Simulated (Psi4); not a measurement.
AlF2: single-point calculation

AlF2, multiplicity 2, SMILES [F][Al][F], set up with M06-2X/def2-TZVPD, UKS (Psi4 1.11).

The geometry comes from this level: PBE0-D4/def2-TZVP.

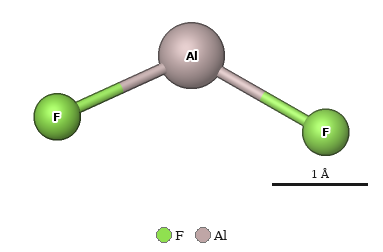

**Figure 1.** The structure (ball-and-stick view, seen at a tilt). Sticks mark near contacts.

**Input (calc.py)**
```python
import psi4

psi4.set_memory(1600000000)
psi4.set_num_threads(1)
psi4.set_output_file('run.log', False)

molecule = psi4.geometry("""
0 2
F      0.533000    -1.361200     0.136400
Al     0.388700     0.275400     0.245200
F     -0.932500     1.021000    -0.394800
units angstrom
symmetry c1
""")

options = {'basis': 'def2-TZVPD', 'reference': 'uks', 'puream': True, 'scf_type': 'cd', 'dft_radial_points': 99, 'dft_spherical_points': 590, 'cholesky_tolerance': 1e-05, 'maxiter': 150}
psi4.set_options(options)

E = psi4.energy("m06-2x")
print(f'm06-2x energy: {E:.10f} Eh')
```

Machine: 1 thread of Intel Xeon (Granite Rapids), 16 GiB of memory available, shared host.

Launched with:
```bash
python calc.py
```

**Log**
```
h
    h
    h

    -----------------------------------------------------------------------

    Memory:     1.5 GiB
    Threads:    1
                ecpint, einsums, f̶o̶r̶t̶e̶, gauxc, gcp, g̶d̶m̶a̶, geometric, g̶p̶u̶_̶d̶f̶c̶c̶,
                i̶n̶t̶e̶g̶r̶a̶t̶o̶r̶x̶x̶, i̶p̶i̶, libefp, m̶d̶i̶, m̶p̶2̶d̶, m̶r̶c̶c̶, ooo,
                o̶p̶e̶n̶f̶e̶r̶m̶i̶o̶n̶p̶s̶i̶4̶, pcmsolver, p̶s̶i̶4̶f̶o̶c̶k̶c̶i̶, p̶s̶i̶x̶a̶s̶,
                p̶y̶e̶i̶n̶s̶u̶m̶s̶, r̶e̶s̶p̶, s̶i̶m̶i̶n̶t̶, s̶n̶s̶m̶p̶2̶,
                v̶2̶r̶d̶m̶_̶c̶a̶s̶s̶c̶f̶

   => Loading Basis Set <=

    Name: DEF2-TZVPD
    Role: ORBITAL
    Keyword: BASIS

         ---------------------------------------------------------
                                   SCF
                              UKS Reference
                        1 Threads,   1525 MiB Core
         ---------------------------------------------------------

  ==> Geometry <==

    Molecular point group: c1
    Full point group: Cs

    Geometry (in Angstrom), charge = 0, multiplicity = 2:

       Center              X                  Y                   Z               Mass
    ------------   -----------------  -----------------  -----------------  -----------------
         F            0.481101511460    -1.383050572050    -0.000000000000    18.998403162730
         AL           0.407001921208     0.261828979991    -0.000000000000    26.981538530000
         F           -1.059125776173     1.011200967039     0.000000000000    18.998403162730

  Running in c1 symmetry.

  Rotational constants: A =      1.55996  B =      0.21896  C =      0.19201 [cm^-1]
  Rotational constants: A =  46766.27906  B =   6564.33868  C =   5756.34987 [MHz]
  Nuclear repulsion =   90.260752901983039

  Charge       = 0
  Multiplicity = 2
  Electrons    = 31
  Nalpha       = 16
  Nbeta        = 15

  ==> Algorithm <==

  SCF Algorithm Type is CD.
  DIIS enabled.
  MOM disabled.
  Fractional occupation disabled.
  Guess Type is SAD.
  Energy threshold   = 1.00e-06
  Density threshold  = 1.00e-06
  Integral threshold = 1.00e-12

  ==> Primary Basis <==

  Basis Set: DEF2-TZVPD
    Blend: DEF2-TZVPD
    Number of shells: 43
    Number of basis functions: 123
    Number of Cartesian functions: 141
    Spherical Harmonics?: true
    Max angular momentum: 3

  ==> DFT Potential <==

   => LibXC <=

    Version 7.1.2

   => Composite Functional: M06-2X <=

    Deriv               =              1
    GGA                 =           TRUE
    Meta                =           TRUE

    Exchange Hybrid     =           TRUE
    MP2 Hybrid          =          FALSE

   => Exchange Functionals <=

    1.0000   XC_HYB_MGGA_X_M06_2X

   => Exact (HF) Exchange <=

    0.5400               HF

   => Correlation Functionals <=

    1.0000   XC_MGGA_C_M06_2X

   => LibXC Density Thresholds  <==

    XC_MGGA_C_M06_2X:  1.00E-12
    XC_HYB_MGGA_X_M06_2X:  1.00E-15

   => Molecular Quadrature <=

    Radial Scheme          =       TREUTLER
    Pruning Scheme         =           NONE
    Nuclear Scheme         =       TREUTLER

    Blocking Scheme        =         OCTREE
    BS radius alpha        =              1
    Pruning alpha          =              1
    Radial Points          =             99
    Spherical Points       =            590
    Total Points           =         170882
    Total Blocks           =           1356
    Max Points             =            256
    Max Functions          =            120
    Weights Tolerance      =       1.00E-15

  ==> Integral Setup <==
```

**Standard output**
```
Traceback (most recent call last):
  [frames left out]
RuntimeError:
Fatal Error: Disk algorithm for CD JK not implemented.
```

**What the run reported**

- outcome: refused by the program

**What went wrong**

The program refused the input: “Fatal Error: Disk algorithm for CD JK not implemented.”

Cost: the Psi4 run behind this (3 atoms in its input) lasted 1 s of wall time on one thread of Intel Xeon 6975P-C (Granite Rapids). The machine was shared with other jobs, which can slow a run.
